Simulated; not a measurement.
**Na+ + HCl (NaHCl+): an exchange reaction of three atoms**

Aim: map the energy of Na+ + HCl (the system Na + ClH), charge +1 over two coordinates, and find its wells, ridges and stiffness.

The runs use an electronic-structure code; RHF-MP2, frozen core/aug-cc-pVTZ.

### 1 Reference run: HCl, relaxed

input.yaml reads:

```yaml
crystal:
  periodic: [false, false, false]
  atoms:
    - { symbol: H, position_ang: [0.0, 0.0, 0.0] }
    - { symbol: Cl, position_ang: [1.33, 0.0, 0.0] }
basis:
  gaussian: { orbitals: aug-cc-pVTZ }
hamiltonian:
  xc: hf
output:
  forces: true
correlation:
  method: mp2
relax:
  f_tol: 0.003
  max_steps: 120
```

On the command line:

```
> dft run input.yaml --threads 1 --pin off --max-ram 2560MiB --backend cpu --events-out ev --progress --plain --runs-dir out
```

Standard output, shortened:

```text
Warning: RAYON_NUM_THREADS=1 ignored (pool sized by the plan → 1); use --threads N
[...]
Functional definition: HF
[...]
468 factors; integrals over basis functions are off by at most 5.3e-4 eV
[...]
mean field -12520.10435398 eV, -460.1053485771 hartree, gradient 2.4e-6 eV, S^2 0.000000; 0 other end points of the search recorded, 0 dependent functions left out
5 core orbitals not correlated: weight in the atoms' cores, before any rotation towards them, 1.000 or more for the frozen orbitals, at most 0.000 for the correlated occupied ones
reference -12520.10435398 eV, -460.1053485771 hartree; 4, 4 occupied and 64, 64 virtual orbitals, 468 factors
second order -5.66227208 eV of doubles, -0.00000000 eV of singles
[...]
relax step   1: F+E_penalty+E_count = -12525.76662605 eV  Δ(F+E_penalty+E_count) = +0.000e0 eV  max|allowed force component| = 1.590e0 eV/Å  Δτ_max = 0.0000 Å  (36 SCF iters, accepted)
[...]
relax step   4: F+E_penalty+E_count = -12525.81278847 eV  Δ(F+E_penalty+E_count) = -5.124e-5 eV  max|allowed force component| = 1.866e-2 eV/Å  Δτ_max = 0.0012 Å  (27 SCF iters, accepted)
[...]
relax step   5: F+E_penalty+E_count = -12525.81279367 eV  Δ(F+E_penalty+E_count) = -5.202e-6 eV  max|allowed force component| = 1.420e-5 eV/Å  Δτ_max = 0.0003 Å  (23 SCF iters, accepted)
[...]
468 factors; integrals over basis functions are off by at most 5.3e-4 eV
[...]
mean field -12520.16556233 eV, -460.1075979427 hartree, gradient 9.4e-6 eV, S^2 0.000000; 1 other end points of the search recorded, 0 dependent functions left out
5 core orbitals not correlated: weight in the atoms' cores, before any rotation towards them, 1.000 or more for the frozen orbitals, at most 0.000 for the correlated occupied ones
reference -12520.16556233 eV, -460.1075979427 hartree; 4, 4 occupied and 64, 64 virtual orbitals, 468 factors
second order -5.64723134 eV of doubles, -0.00000000 eV of singles
[...]
Total energy: -12525.81279367 eV, -460.3151298666 hartree
Atom 0 at     0.027629     0.000000     0.000000 Å, force     0.000014    -0.000000    -0.000000 eV/Å
Atom 1 at     1.302371    -0.000000    -0.000000 Å, force    -0.000014     0.000000     0.000000 eV/Å
Dipole moment:    -0.232142    -0.000000     0.000000 e Å
Checks for a lower state left out: cluster_reference
```

It took 2.8 s on 1 thread of Arm Neoverse V2, shared host; peak memory 0.11 GiB.

Along the way:

```csv
step,energy from step 1 (eV),largest force component (eV/Å)
1,0.0000,1.5896
2,-0.0396,0.6362
3,-0.0461,0.0616
4,-0.0462,0.0187
5,-0.0462,0.0000
```

The bond:

```csv
bond,before (Å),after (Å),change (Å)
H1–Cl2,1.330,1.275,-0.055
```

### 2 The grid

The axes are (1) distance Na1–H2: 16 values from 1.576 to 3.976 Å; (2) distance H2–Cl3: 16 values from 1.064 to 3.464 Å.

Nothing else is relaxed (the angle Na1–H2–Cl3 is fixed at 180 degrees). Energies count from Na with charge +1 far from the relaxed HCl (each part in its own basis). Points are written as (first, second).

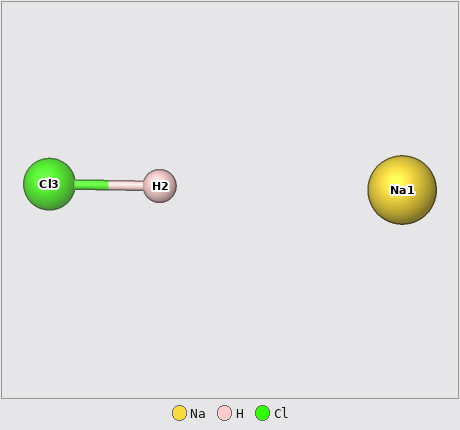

The geometry at (2.993 Å, 1.360 Å).

Of the runs on the grid, 3 are shown in the steps below; the others differ only in the two coordinates.

### 3 Point (2.993 Å, 1.360 Å)

input.yaml reads:

```yaml
crystal:
  periodic: [false, false, false]
  atoms:
    - { symbol: Na, position_ang: [-2.993, 0.0, 0.0] }
    - { symbol: H, position_ang: [0.0, 0.0, 0.0] }
    - { symbol: Cl, position_ang: [1.36, 0.0, 0.0] }
total_charge: 1
basis:
  gaussian: { orbitals: aug-cc-pVTZ }
hamiltonian:
  xc: hf
output:
  forces: true
correlation:
  method: mp2
```

On the command line:

```
> dft run input.yaml --threads 1 --pin off --max-ram 2560MiB --backend cpu --events-out ev --progress --plain --runs-dir out
```

Standard output, shortened:

```text
Warning: RAYON_NUM_THREADS=1 ignored (pool sized by the plan → 1); use --threads N
[...]
[... 1 set-up line as earlier in the session ...]
[...]
691 factors; integrals over basis functions are off by at most 1.2e-3 eV
[...]
mean field -16919.14773532 eV, -621.7672110629 hartree, gradient 1.4e-6 eV, S^2 0.000000; 0 other end points of the search recorded, 0 dependent functions left out
6 core orbitals not correlated: weight in the atoms' cores, before any rotation towards them, 1.000 or more for the frozen orbitals, at most 0.000 for the correlated occupied ones
reference -16919.14773532 eV, -621.7672110629 hartree; 8, 8 occupied and 109, 109 virtual orbitals, 691 factors
second order -5.98678833 eV of doubles, -0.00000000 eV of singles
[...]
Total energy: -16925.13452365 eV, -621.9872214760 hartree
Atom 0 at    -2.993000     0.000000     0.000000 Å, force    -0.098650     0.000000    -0.000000 eV/Å
Atom 1 at     0.000000     0.000000     0.000000 Å, force     2.547621    -0.000000    -0.000000 eV/Å
Atom 2 at     1.360000     0.000000     0.000000 Å, force    -2.448971     0.000000     0.000000 eV/Å
Dipole moment:    -2.711324    -0.000000     0.000000 e Å
```

It took 2.2 s on 1 thread of Arm Neoverse V2, shared host; peak memory 0.2 GiB.

On the map this point reads 0.37 eV.

### 4 Point (3.976 Å, 1.239 Å)

input.yaml reads:

```yaml
crystal:
  periodic: [false, false, false]
  atoms:
    - { symbol: Na, position_ang: [-3.976, 0.0, 0.0] }
    - { symbol: H, position_ang: [0.0, 0.0, 0.0] }
    - { symbol: Cl, position_ang: [1.239, 0.0, 0.0] }
total_charge: 1
basis:
  gaussian: { orbitals: aug-cc-pVTZ }
hamiltonian:
  xc: hf
output:
  forces: true
correlation:
  method: mp2
```

On the command line:

```
> dft run input.yaml --threads 1 --pin off --max-ram 2560MiB --backend cpu --events-out ev --progress --plain --runs-dir out
```

Standard output, shortened:

```text
Warning: RAYON_NUM_THREADS=1 ignored (pool sized by the plan → 1); use --threads N
[...]
[... 1 set-up line as earlier in the session ...]
[...]
686 factors; integrals over basis functions are off by at most 1.2e-3 eV
[...]
mean field -16919.39080058 eV, -621.7761435464 hartree, gradient 2.7e-6 eV, S^2 0.000000; 0 other end points of the search recorded, 0 dependent functions left out
6 core orbitals not correlated: weight in the atoms' cores, before any rotation towards them, 1.000 or more for the frozen orbitals, at most 0.000 for the correlated occupied ones
reference -16919.39080058 eV, -621.7761435464 hartree; 8, 8 occupied and 109, 109 virtual orbitals, 686 factors
second order -5.91840806 eV of doubles, -0.00000000 eV of singles
[...]
Total energy: -16925.30920864 eV, -621.9936410309 hartree
Atom 0 at    -3.976000     0.000000     0.000000 Å, force    -0.064092     0.000000    -0.000000 eV/Å
Atom 1 at     0.000000     0.000000     0.000000 Å, force    -1.120792    -0.000000    -0.000000 eV/Å
Atom 2 at     1.239000     0.000000     0.000000 Å, force     1.184884     0.000000     0.000000 eV/Å
Dipole moment:    -3.308660    -0.000000    -0.000000 e Å
```

Wall time 2.2 s (1 thread of Arm Neoverse V2, shared host); peak memory 0.2 GiB.

On the map this point reads 0.19 eV.

### 5 The run at (3.180 Å, 1.239 Å)

Edit input.yaml of step 4 so:

```diff
@@ -3,3 +3,3 @@
   atoms:
-    - { symbol: Na, position_ang: [-3.976, 0.0, 0.0] }
+    - { symbol: Na, position_ang: [-3.18, 0.0, 0.0] }
     - { symbol: H, position_ang: [0.0, 0.0, 0.0] }
```

On the command line:

```
> dft run input.yaml --threads 1 --pin off --max-ram 2560MiB --backend cpu --events-out ev --progress --plain --runs-dir out
```

Standard output, shortened:

```text
Warning: RAYON_NUM_THREADS=1 ignored (pool sized by the plan → 1); use --threads N
[...]
[... 1 set-up line as earlier in the session ...]
[...]
688 factors; integrals over basis functions are off by at most 1.2e-3 eV
[...]
mean field -16919.30964959 eV, -621.7731613026 hartree, gradient 2.6e-6 eV, S^2 0.000000; 0 other end points of the search recorded, 0 dependent functions left out
6 core orbitals not correlated: weight in the atoms' cores, before any rotation towards them, 1.000 or more for the frozen orbitals, at most 0.000 for the correlated occupied ones
reference -16919.30964959 eV, -621.7731613026 hartree; 8, 8 occupied and 109, 109 virtual orbitals, 688 factors
second order -5.94453927 eV of doubles, -0.00000000 eV of singles
[...]
Total energy: -16925.25418886 eV, -621.9916190914 hartree
Atom 0 at    -3.180000     0.000000     0.000000 Å, force    -0.074306    -0.000000     0.000000 eV/Å
Atom 1 at     0.000000     0.000000     0.000000 Å, force    -1.060368     0.000000     0.000000 eV/Å
Atom 2 at     1.239000     0.000000     0.000000 Å, force     1.134675    -0.000000    -0.000000 eV/Å
Dipole moment:    -2.765045     0.000000     0.000000 e Å
```

It took 2.2 s on 1 thread of Arm Neoverse V2, shared host; peak memory 0.21 GiB.

That is 0.25 eV from the zero.

### 6 The map

256 points were computed. Energies in eV, from Na with charge +1 far from the relaxed HCl (each part in its own basis); the table lists every other line.

```tsv
distance H2–Cl3 (Å) ↓, distance Na1–H2 (Å) →	1.576	1.751	2.006	2.305	2.636	2.993	3.372	3.770
3.258	7.01	6.58	6.23	6.04	5.93	5.89	5.87	5.85
2.860	6.64	6.24	5.92	5.75	5.65	5.61	5.59	5.56
2.481	5.85	5.48	5.19	5.05	4.96	4.91	4.88	4.85
2.124	4.61	4.28	4.03	3.92	3.82	3.77	3.74	3.70
1.793	3.03	2.74	2.53	2.44	2.35	2.29	2.25	2.22
1.494	1.45	1.21	1.04	0.98	0.89	0.84	0.80	0.77
1.239	0.75	0.55	0.42	0.39	0.31	0.26	0.23	0.21
1.064	1.71	1.55	1.45	1.43	1.37	1.32	1.30	1.28
```

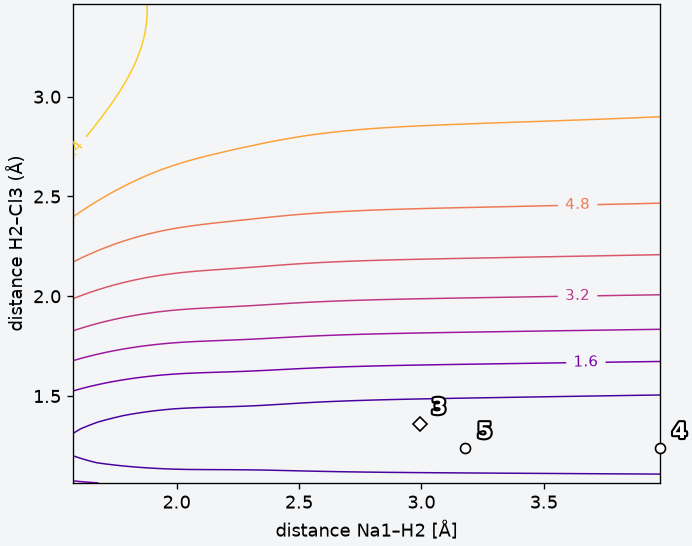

The map; numbers mark the steps of this session that print a point's run. The picture shows contour lines labelled in eV. Between grid points the surface is interpolated.

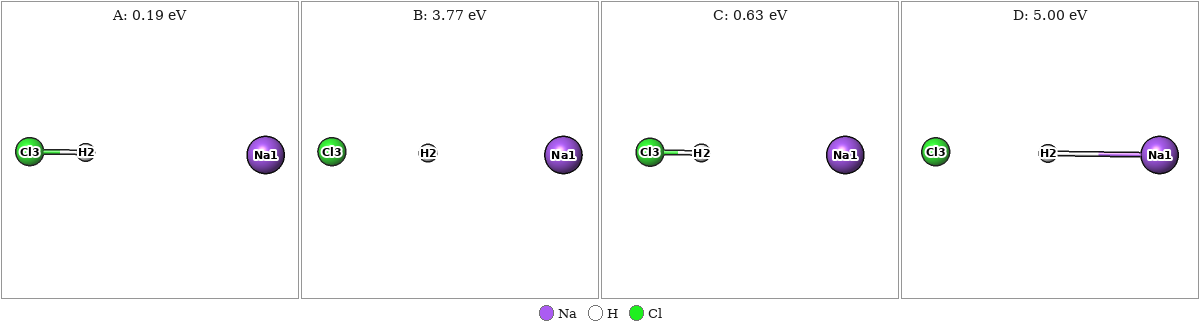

Structures on the grid, at one scale: A at (3.976 Å, 1.239 Å); B at (2.993 Å, 2.124 Å); C at (3.180 Å, 1.135 Å); D at (2.467 Å, 2.481 Å).

On the same grid, largest force on an atom (eV/Å):

```tsv
distance H2–Cl3 (Å) ↓, distance Na1–H2 (Å) →	1.576	1.751	2.006	2.305	2.636	2.993	3.372	3.770
3.258	3.5	2.3	1.2	0.7	0.4	0.3	0.3	0.3
2.860	4.3	3.2	2.1	1.7	1.4	1.3	1.3	1.3
2.481	5.4	4.3	3.2	2.9	2.7	2.6	2.6	2.6
2.124	6.6	5.5	4.5	4.2	4.1	4.0	4.0	4.0
1.793	7.4	6.4	5.5	5.2	5.2	5.0	5.0	5.0
1.494	6.5	5.6	4.8	4.6	4.5	4.4	4.4	4.3
1.239	1.5	0.8	0.9	1.0	1.1	1.1	1.1	1.2
1.064	12.2	12.4	12.6	12.6	12.7	12.7	12.8	12.8
```

### 7 Outcome

| quantity | value |
| --- | --- |
| lowest point | (3.976 Å, 1.239 Å), 0.19 eV |
| highest computed point | (1.576 Å, 3.464 Å), 6.87 eV above the lowest |
| largest force on an atom (eV/Å) | 0.2 at (2.811 Å, 3.464 Å) to 12.8 at (3.976 Å, 1.064 Å); 1.2 at the lowest point |
| time for the whole task | 14 min on 1 thread, shared host |

What this shows: The lowest computed point is at (3.976 Å, 1.239 Å), 0.19 eV from Na with charge +1 far from the relaxed HCl (each part in its own basis). It lies at the edge of the scanned range, so the true minimum may lie outside. The highest computed point, (1.576 Å, 3.464 Å), lies 6.87 eV above the lowest. In part of the range the restricted solution is unstable, so energies in the stretched regions are not reliable (too high at mean-field level, often too low with perturbative triples).
